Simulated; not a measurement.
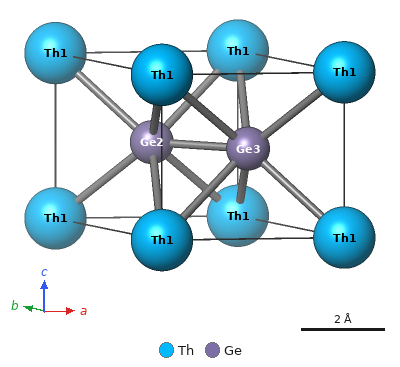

This is the input geometry for a relaxation of solid ThGe₂ (built on the AlB2 type) (coarse preliminary run). Style: ball-and-stick. Shown: the cell of the calculation, from a free direction.

Case: volume 23.026 Å^3/atom.

Computed with DFT PBE, scalar-relativistic, plane waves, PAW.

Input file:
```yaml
crystal:
  lattice:
    - [4.4392942951, 0.0, 0.0]
    - [-2.2196471475, 3.8445416344, 0.0]
    - [0.0, 0.0, 4.0474757086]
  atoms:
    - { symbol: Th, position: [0.0, 0.0, 0.0] }
    - { symbol: Ge, position: [0.3333333333, 0.6666666667, 0.5] }
    - { symbol: Ge, position: [0.6666666667, 0.3333333333, 0.5] }
basis:
  ecutwfc: 420
  ecutrho_ratio: 4
kpoints:
  mp_grid: { grid: [6, 6, 4] }
hamiltonian:
  xc: pbe
scf:
  occupations: { method: gaussian, width: 0.05 }
output:
  forces: true
  stress: true
  eigenvalues: true
relax:
  f_tol: 0.04
  max_steps: 40
  cell: { stress_tol: 0.4, fix: [volume] }
```

> What does the optimiser find from here?

The atoms keep their places relative to the cell (all moves are under 0.005 Å). The drawn cell changes at constant volume: a = b 4.439 → 4.452 Å (+0.3 %), c 4.047 → 4.025 Å (−0.5 %). Some distances before and after: Ge2–Ge3 2.563 → 2.570 Å. The space group stays P6/mmm (No. 191). After 1 accepted move (2 points after the start) the energy has fallen by 0.2 meV per atom. All forces vanish by symmetry, so only the cell relaxes. The pressure goes from 0.14 to 0.00 GPa. The SCF was repeated once at an unchanged geometry on a basis and grid sized afresh for the cell, which shifted the energy by less than 0.05 meV per atom at most. The run took about 5 core-seconds on a shared host.

History of the run:

| step | E − E(0), meV/atom | pressure, GPa | note |
| --- | --- | --- | --- |
| 0 | 0.00 | 0.14 |  |
| 1 | -0.21 | 0.00 |  |
| 2 | -0.21 | 0.00 | same geometry, new basis |

The structure at the end:

```xyz
3
Lattice="4.4515 0.0000 0.0000 -2.2258 3.8551 0.0000 0.0000 0.0000 4.0253" Properties=species:S:1:pos:R:3 pbc="T T T"
Th    0.0000    0.0000    4.0253
Ge    0.0000    2.5701    2.0127
Ge    2.2258    1.2850    2.0127
```

Limits of the set-up: the k-point mesh is coarse for a cell with partly filled bands.

Hardware used: 2 threads of Intel Xeon Platinum 8259CL (Skylake/Cascade Lake). The machine was shared with other jobs. The program was a development build.
